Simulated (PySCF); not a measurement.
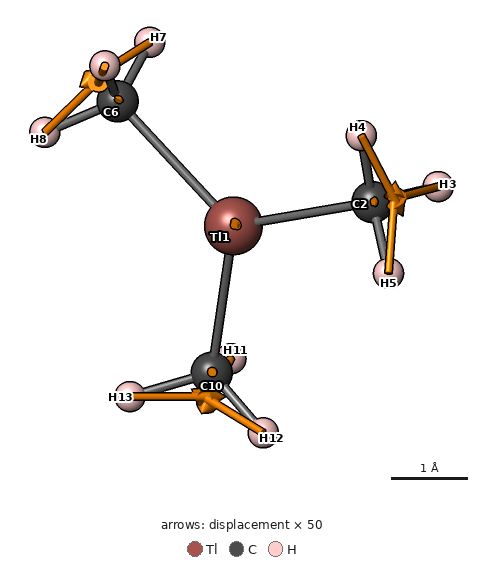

This is a relaxation of C$_{3}$H$_{9}$Tl. The starting structure is drawn; orange arrows show the displacements, 50 times their true length. The two geometries are superimposed by the best rigid fit.

Style: ball-and-stick. Shown from a free direction.

The start is a saddle point found before, displaced along its imaginary mode.

Method: PySCF 2.14.0, RKS PBE, Tl def2-SVP with ECP60, C def2-SVP, H def2-SVP; non-relativistic Hamiltonian with scalar-relativistic core potentials; density fitting. Settings: symmetry kept (C3).

Atoms of which element are displaced furthest, and by how much?

Hydrogen: up to 0.028 Å, against 0.003 Å for thallium.

What did the optimiser do to the structure, and how much energy did it gain?

After 3 geometry steps the energy has fallen by 2.21 kcal/mol. The largest force component goes from 0.8 to 0.0055 eV/Å. The largest moves after the best rigid fit, 0.028 Å, are those of H atoms. Largest moves by element: H 0.028 Å, Tl 0.003 Å, C 0.002 Å. Some distances before and after: C–H 1.136 → 1.108 Å.

Time and hardware: the PySCF run behind this (13 atoms in its input) took 18 s on 2 threads of Arm Neoverse V1. The host was shared, so the time is rough.
